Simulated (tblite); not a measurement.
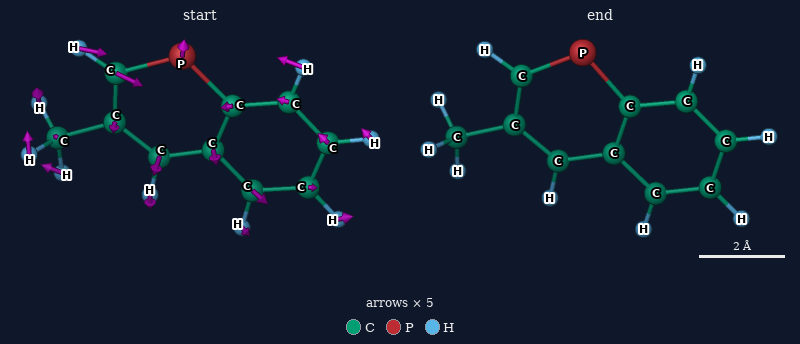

The structure of C10H9P before (left) and after (right) a relaxation, at one scale. The purple arrows give the displacements, magnified 5 times.

The picture is a ball-and-stick view, seen at a tilt.

The calculation used GFN2-xTB geometry optimisation, gas phase in tblite 0.8.0. 

Question: What changed between the two?

Answer: A C atom moves most after the best rigid fit: 0.15 Å. Largest moves by element: C 0.15 Å, H 0.14 Å, P 0.11 Å. Among the contacts that change: C–C 1.361 → 1.412 Å, C–P 1.729 → 1.772 Å, C–H 1.126 → 1.087 Å, C–P 1.746 → 1.711 Å. Bond angles that change, for instance: C–C–P 114.4° → 126.8°, C–P–C 112.0° → 100.7°, P–C–H 124.6° → 115.9°. After 32 geometry steps the energy has fallen by 17.2 kcal/mol. The run took 0.31 s on 1 thread of Arm Neoverse V1 (shared host).
